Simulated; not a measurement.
**Two self-consistent states of ZrMoF6**

Aim: solve ZrMoF6 (a structure type of another compound, with these elements put in) from each of its saved states, at one geometry and mesh, and see which is lowest and how they differ.

All numbers below are computed with an electronic-structure code (DFT, PBE, with U_eff = 3.52 eV on Mo d, plane waves, PAW).

## 1. Geometry

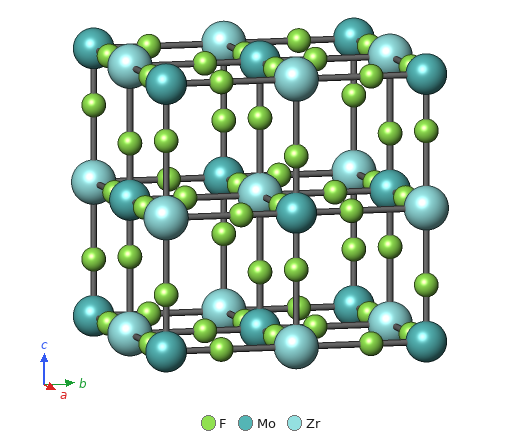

The cell, seen slightly off an axis (fluorine green, molybdenum teal, zirconium light teal). The cell drawn here is the conventional one, which holds 4 of the cells typed in the input.

The structure is cubic, space group Fm-3m (No. 225). Conventional cell: a = 8.047 Å, b = 8.047 Å, c = 8.047 Å, α = 90.00°, β = 90.00°, γ = 90.00°. F (site symmetry 4mm) has 1 Mo at 1.71 Å and 1 Zr at 2.32 Å as nearest neighbours. Around Mo (site symmetry m-3m) lie 6 F at 1.71 Å. Around Zr (site symmetry m-3m) lie 6 F at 2.32 Å.

Structure file:

```
F Mo Zr
1.0
     0.00000    4.02347    4.02347
     4.02347    0.00000    4.02347
     4.02347    4.02347    0.00000
F Mo Zr
6 1 1
Cartesian
  1.7060 4.0235 4.0235
  4.0235 1.7060 4.0235
  6.3410 4.0235 4.0235
  4.0235 6.3410 4.0235
  4.0235 4.0235 1.7060
  4.0235 4.0235 6.3410
  0.0000 0.0000 0.0000
  4.0235 4.0235 4.0235
```

The states: A, Mo7 up, Zr8 down (collinear spin); B, Mo7 up, Zr8 up (collinear spin). Each run reads its own saved solution as saved_state.

## 2. Run from state A

Input file input.yaml:

```yaml
crystal:
  lattice:
    - [0.0, 4.023474, 4.023474]
    - [4.023474, 0.0, 4.023474]
    - [4.023474, 4.023474, 0.0]
  atoms:
    - { symbol: F, position: [0.788, 0.212, 0.212] }
    - { symbol: F, position: [0.212, 0.788, 0.212] }
    - { symbol: F, position: [0.212, 0.788, 0.788] }
    - { symbol: F, position: [0.788, 0.212, 0.788] }
    - { symbol: F, position: [0.212, 0.212, 0.788] }
    - { symbol: F, position: [0.788, 0.788, 0.212] }
    - { symbol: Mo, position: [0.0, 0.0, 0.0] }
    - { symbol: Zr, position: [0.5, 0.5, 0.5] }
  symmetry: { detect: false, time_reversal: true }
kpoints:
  mp_grid: { grid: [5, 5, 5], shift: [0, 0, 0] }
  band_path:
    path:
      - [0.0, 0.0, 0.0]
      - [0.5, 0.0, 0.5]
      - [0.625, 0.25, 0.625]
      - [0.375, 0.375, 0.75]
      - [0.0, 0.0, 0.0]
      - [0.5, 0.5, 0.5]
      - [0.5, 0.25, 0.75]
      - [0.5, 0.0, 0.5]
    npoints: 8
magnetization:
  spin_polarized: true
scf:
  occupations: { method: fermi_dirac }
  lower_state_search: "off"
  max_iter: 200
hamiltonian:
  pseudopotentials: { kind: paw }
  xc: pbe
  hubbard:
    projectors: all-electron-ortho-atomic
    sites: [{ species: Mo, l: d, u_eff: 3.52 }]
    double_counting: amf
basis:
  ecutwfc: 420
  fft_grid_basis: typed
output:
  forces: true
  stress: true
  eigenvalues: true
  bader: true
  populations: true
  elf: true
  write_potential: true
  volumetric_format: npy
  dos:
    e_range: [-12, 8]
    de: 0.05
    projected: { site_lists: { F: [F], Mo: [Mo], Zr: [Zr] } }
checkpoint:
  read: saved_state
```

Standard output (excerpt; [...] marks lines left out):

```text
Warning: checkpoint.read: basis.xc_grid differs: saved 1, current 2 (points along each axis for each point of the dense box; where the key is left out runs that use forces, runs that use the stress, dielectric runs by a finite field, finite-displacement phonons, runs of [...]
Warning: RAYON_NUM_THREADS=1 ignored (pool sized by the plan → 1); use --threads N
F: projections on atomic orbitals take those of the free atom [He] 2s2 2p5, of charge +0.00 (hamiltonian.pseudopotentials.projection_atoms); the dataset's partial waves leave at most 1.6e-8 of an orbital's norm unspanned inside its sphere
Mo: projections on atomic orbitals take those of the free atom [Ar 3d10] 4s2 4p6 4d5 5s1, of charge +0.00 (hamiltonian.pseudopotentials.projection_atoms); the dataset's partial waves leave at most 6.0e-6 of an orbital's norm unspanned inside its sphere
Zr: projections on atomic orbitals take those of the free atom [Ar 3d10] 4s2 4p6 4d2 5s2, of charge +0.00 (hamiltonian.pseudopotentials.projection_atoms); the dataset's partial waves leave at most 4.4e-6 of an orbital's norm unspanned inside its sphere
band count auto-derived: 45 (N_el = 68.0; filled up to band 34; 42 by the electrons, moments and atoms)
[...]
Pseudopotentials: kind: paw
Pseudopotential: F, paw, valence charge 7, recommended cutoff 420 eV (normal), F.paw
Pseudopotential: Mo, paw, valence charge 14, recommended cutoff 420 eV (normal), Mo.paw
Pseudopotential: Zr, paw, valence charge 12, recommended cutoff 420 eV (normal), Zr.paw
Functional definition: PBE
[...]
Crystal: 8 atoms, lattice volume = 130.267 Å³
[...]
Fermi energy:    7.916635 eV
[...]
DFT+U double counting: amf (around mean field; hamiltonian.hubbard.double_counting)
--- Forces (eV/Å), atoms counted from 1 ---
  atom   1  F     12.28945799     0.09202341     0.09201149
  atom   2  F      0.09202576    12.28964328     0.09203097
  atom   3  F    -12.28945799    -0.09202342    -0.09201150
  atom   4  F     -0.09202577   -12.28964333    -0.09203098
  atom   5  F      0.09201154     0.09202871    12.28949130
  atom   6  F     -0.09201154    -0.09202872   -12.28949141
  atom   7  Mo    -0.00000002     0.00000001     0.00000001
  atom   8  Zr    -0.00000003    -0.00000004     0.00000001
[...]
--- Stress (GPa, compression-positive) ---
       46.332432       0.334812       0.334754
        0.334810      46.332907       0.334804
        0.334754       0.334805      46.332543
  P = ⅓ Tr σ = 46.3326 GPa (463.326 kbar)
--- Band table (eV; the first three rows and the last of 126) ---
[...]
Occupation matrices written to <dir>
--- Löwdin populations: 8 sites ---
  site symbol       q [e]    m [muB]
     0      F      7.3860     0.0562
     1      F      7.3860     0.0562
     2      F      7.3860     0.0562
     3      F      7.3860     0.0562
     4      F      7.3860     0.0562
     5      F      7.3860     0.0562
     6     Mo     12.3865     1.0822
     7     Zr     11.0027    -1.5478
  spilling = 0.004338 (of n_electrons = 68.000000)
--- Bader charges: 8 sites ---
  site symbol  charge [e]  shift [e]    m [muB]
     0      F     -0.7241     0.0021     0.0315
     1      F     -0.7241     0.0021     0.0315
     2      F     -0.7242     0.0021     0.0315
     3      F     -0.7241     0.0021     0.0315
     4      F     -0.7241     0.0021     0.0315
     5      F     -0.7242     0.0021     0.0315
     6     Mo      2.5628     0.0136     1.0742
     7     Zr      1.7821     0.0009    -1.3215
  estimated error of the sums over rays = 1.6e-4 e
```

Run time: 3.7 min. Hardware: 1 thread of an Arm CPU, shared host; peak memory 1 GiB.

## 3. What state A looks like

Counts of states in windows (eV from the Fermi level; tetrahedra), total and projected:

| from | to | total | up | down | F p | Mo d | Zr d |
| --- | --- | --- | --- | --- | --- | --- | --- |
| -8.0 | -7.0 | 9.98 | 4.43 | 5.56 | 9.74 | 0.00 | 0.10 |
| -7.0 | -6.0 | 0.00 | 0.00 | 0.00 | 0.00 | 0.00 | 0.00 |
| -6.0 | -5.0 | 0.00 | 0.00 | 0.00 | 0.00 | 0.00 | 0.00 |
| -5.0 | -4.0 | 0.00 | 0.00 | 0.00 | 0.00 | 0.00 | 0.00 |
| -4.0 | -3.0 | 0.00 | 0.00 | 0.00 | 0.00 | 0.00 | 0.00 |
| -3.0 | -2.0 | 0.00 | 0.00 | 0.00 | 0.00 | 0.00 | 0.00 |
| -2.0 | -1.0 | 0.00 | 0.00 | 0.00 | 0.00 | 0.00 | 0.00 |
| -1.0 | 0.0 | 3.91 | 2.00 | 1.91 | 0.59 | 1.34 | 1.87 |
| 0.0 | 1.0 | 2.29 | 0.93 | 1.36 | 0.21 | 0.43 | 1.47 |
| 1.0 | 2.0 | 4.82 | 2.97 | 1.85 | 0.59 | 1.11 | 2.28 |
| 2.0 | 3.0 | 6.18 | 2.29 | 3.88 | 0.67 | 1.28 | 2.95 |
| 3.0 | 4.0 | 1.99 | 1.32 | 0.67 | 0.09 | 0.15 | 0.47 |
| 4.0 | 5.0 | 1.95 | 0.97 | 0.98 | 0.04 | 0.16 | 0.01 |

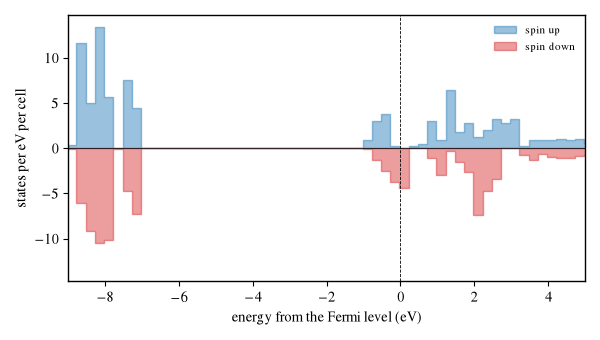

Density of states by spin, in bins of 0.25 eV.

Gathered by element (positive charge: electrons given up):

| element | atoms | Bader charge (e) | Bader volume (Å³) | Löwdin charge (e) | Bader moment, size (μB) |
| --- | --- | --- | --- | --- | --- |
| F | 6 | -0.72 | 15.3 | -0.39 | 0.03 |
| Mo | 1 | +2.56 | 7.7 | +1.61 | 1.07 |
| Zr | 1 | +1.78 | 19.4 | +1.00 | 1.32 |

The Löwdin projection spills 0.4 % of the electrons and depends on the orbitals chosen; where it disagrees with Bader's partition, neither is an observable.

Eigenvalues of the corrected shells' occupation matrices:

| atom | shell | spin | eigenvalues |
| --- | --- | --- | --- |
| Mo7 | d | up | 0.23 0.30 0.30 0.88 0.88 |
| Mo7 | d | down | 0.27 0.27 0.31 0.31 0.37 |

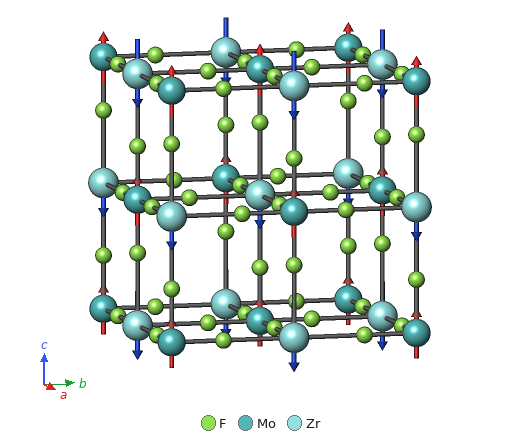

Site moments over 0.3 μB, as arrows (values hang on how the density is shared out, so they can differ from the log's spheres): up red, down blue; without spin-orbit coupling their axis is free, so they are drawn up the page.

## 4. Run from state B

Input file input.yaml:

```yaml
crystal:
  lattice:
    - [0.0, 4.023474, 4.023474]
    - [4.023474, 0.0, 4.023474]
    - [4.023474, 4.023474, 0.0]
  atoms:
    - { symbol: F, position: [0.788, 0.212, 0.212], spin: 2.45 }
    - { symbol: F, position: [0.212, 0.788, 0.212], spin: 2.45 }
    - { symbol: F, position: [0.212, 0.788, 0.788], spin: 2.45 }
    - { symbol: F, position: [0.788, 0.212, 0.788], spin: 2.45 }
    - { symbol: F, position: [0.212, 0.212, 0.788], spin: 2.45 }
    - { symbol: F, position: [0.788, 0.788, 0.212], spin: 2.45 }
    - { symbol: Mo, position: [0.0, 0.0, 0.0], spin: 2.45 }
    - { symbol: Zr, position: [0.5, 0.5, 0.5], spin: 2.45 }
kpoints:
  mp_grid: { grid: [5, 5, 5], shift: [0, 0, 0] }
magnetization:
  spin_polarized: true
scf:
  occupations: { method: fermi_dirac }
  lower_state_search: "off"
  max_iter: 200
hamiltonian:
  pseudopotentials: { kind: paw }
  xc: pbe
  hubbard:
    projectors: all-electron-ortho-atomic
    sites: [{ species: Mo, l: d, u_eff: 3.52 }]
    double_counting: amf
basis:
  ecutwfc: 420
  fft_grid_basis: typed
output:
  forces: true
  stress: true
  eigenvalues: true
  bader: true
  populations: true
  elf: true
  write_potential: true
  volumetric_format: npy
  dos:
    e_range: [-12, 8]
    de: 0.05
    projected: { site_lists: { F: [F], Mo: [Mo], Zr: [Zr] } }
checkpoint:
  read: saved_state
```

Standard output (excerpt; [...] marks lines left out):

```text
Warning: checkpoint.read: basis.xc_grid differs: saved 1, current 2 (points along each axis for each point of the dense box; where the key is left out runs that use forces, runs that use the stress, dielectric runs by a finite field, finite-displacement phonons, runs of [...]
Warning: RAYON_NUM_THREADS=1 ignored (pool sized by the plan → 1); use --threads N
F: projections on atomic orbitals take those of the free atom [He] 2s2 2p5, of charge +0.00 (hamiltonian.pseudopotentials.projection_atoms); the dataset's partial waves leave at most 1.6e-8 of an orbital's norm unspanned inside its sphere
Mo: projections on atomic orbitals take those of the free atom [Ar 3d10] 4s2 4p6 4d5 5s1, of charge +0.00 (hamiltonian.pseudopotentials.projection_atoms); the dataset's partial waves leave at most 6.0e-6 of an orbital's norm unspanned inside its sphere
[...]
--- Stress (GPa, compression-positive) ---
       46.866797      -0.000000       0.000000
        0.000000      46.866797      -0.000000
        0.000000       0.000000      46.866797
  P = ⅓ Tr σ = 46.8668 GPa (468.668 kbar)
--- Band table (eV; the first three rows and the last of 20) ---
[...]
Occupation matrices written to <dir>
--- Löwdin populations: 8 sites ---
  site symbol       q [e]    m [muB]
     0      F      7.3861     0.0557
     1      F      7.3861     0.0557
     2      F      7.3861     0.0557
     3      F      7.3861     0.0557
     4      F      7.3861     0.0557
     5      F      7.3861     0.0557
     6     Mo     12.3891     1.4824
     7     Zr     10.9915     1.9712
  spilling = 0.004448 (of n_electrons = 68.000000)
--- Bader charges: 8 sites ---
  site symbol  charge [e]  shift [e]    m [muB]
     0      F     -0.7209     0.0021     0.1344
     1      F     -0.7209     0.0021     0.1344
     2      F     -0.7209     0.0021     0.1344
     3      F     -0.7209     0.0021     0.1344
     4      F     -0.7209     0.0021     0.1344
     5      F     -0.7209     0.0021     0.1344
     6     Mo      2.5723     0.0135     1.4558
     7     Zr      1.7529     0.0009     1.6394
  estimated error of the sums over rays = 1.6e-4 e
```

It took 71 s on 1 thread of an Arm CPU, shared host; peak memory 0.51 GiB.

## 5. State B: levels and charges

States per cell by energy window, from dos.tsv and pdos.tsv (tetrahedra; eV from the Fermi level):

| from | to | total | up | down | F p | Mo d | Zr d |
| --- | --- | --- | --- | --- | --- | --- | --- |
| -8.0 | -7.0 | 5.99 | 3.00 | 3.00 | 5.93 | 0.00 | 0.06 |
| -7.0 | -6.0 | 0.00 | 0.00 | 0.00 | 0.00 | 0.00 | 0.00 |
| -6.0 | -5.0 | 0.00 | 0.00 | 0.00 | 0.00 | 0.00 | 0.00 |
| -5.0 | -4.0 | 0.00 | 0.00 | 0.00 | 0.00 | 0.00 | 0.00 |
| -4.0 | -3.0 | 0.00 | 0.00 | 0.00 | 0.00 | 0.00 | 0.00 |
| -3.0 | -2.0 | 0.00 | 0.00 | 0.00 | 0.00 | 0.00 | 0.00 |
| -2.0 | -1.0 | 0.95 | 0.95 | 0.00 | 0.09 | 0.31 | 0.52 |
| -1.0 | 0.0 | 2.60 | 2.60 | 0.00 | 0.41 | 0.88 | 1.24 |
| 0.0 | 1.0 | 4.15 | 2.54 | 1.61 | 0.59 | 1.14 | 2.05 |
| 1.0 | 2.0 | 4.93 | 1.43 | 3.50 | 0.50 | 1.20 | 2.26 |
| 2.0 | 3.0 | 5.40 | 1.53 | 3.88 | 0.51 | 0.71 | 2.94 |
| 3.0 | 4.0 | 1.65 | 0.93 | 0.72 | 0.04 | 0.14 | 0.02 |
| 4.0 | 5.0 | 1.82 | 0.90 | 0.92 | 0.03 | 0.16 | 0.01 |

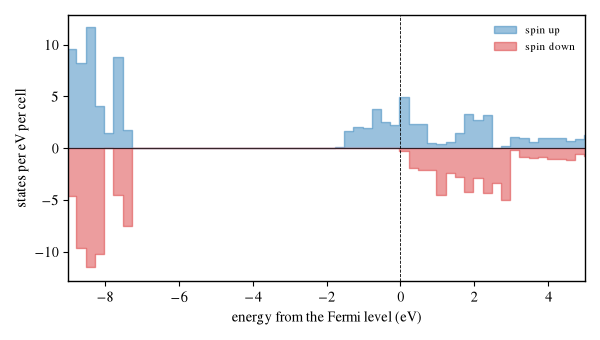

Density of states by spin, in bins of 0.25 eV.

Gathered by element (positive charge: electrons given up):

| element | atoms | Bader charge (e) | Bader volume (Å³) | Löwdin charge (e) | Bader moment, size (μB) |
| --- | --- | --- | --- | --- | --- |
| F | 6 | -0.72 | 15.2 | -0.39 | 0.13 |
| Mo | 1 | +2.57 | 7.6 | +1.61 | 1.46 |
| Zr | 1 | +1.75 | 19.5 | +1.01 | 1.64 |

Löwdin charges rest on a small set of atomic orbitals that misses 0.4 % of the electrons, so they need not add up to the cell's charge and can differ from Bader's even in sign.

Eigenvalues of the corrected shells' occupation matrices:

| atom | shell | spin | eigenvalues |
| --- | --- | --- | --- |
| Mo7 | d | up | 0.30 0.30 0.73 0.73 0.73 |
| Mo7 | d | down | 0.23 0.23 0.23 0.31 0.31 |

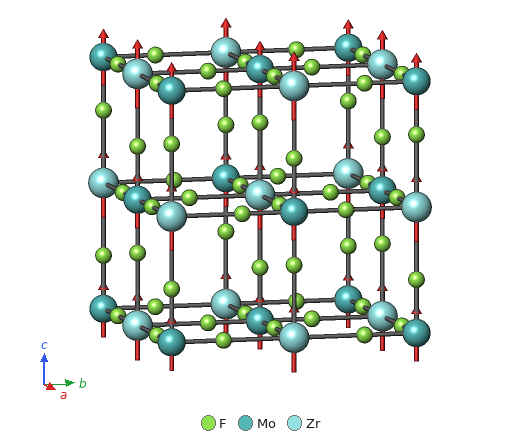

Site moments over 0.3 μB, as arrows (values hang on how the density is shared out, so they can differ from the log's spheres): up red, down blue; without spin-orbit coupling their axis is free, so they are drawn up the page.

## 6. Results

| state | free energy (meV/atom) | largest site moment (μB) | size of the net moment (μB/cell) | gap (eV) | pressure (GPa) | largest force (eV/Å) | SCF cycles |
| --- | --- | --- | --- | --- | --- | --- | --- |
| A | 0.0 | 1.32 | 0.06 | metal | 46.3 | 12.29 | 11 |
| B | 26.2 | 1.64 | 3.90 | metal | 46.9 | 12.15 | 14 |

What this shows: State A lies lowest, 26.2 meV per atom under state B. At the same volume their pressures differ by 0.5 GPa. Every run converged, so convergence alone does not show that a state is the lowest.

Keep in mind: atoms or cell far from equilibrium.
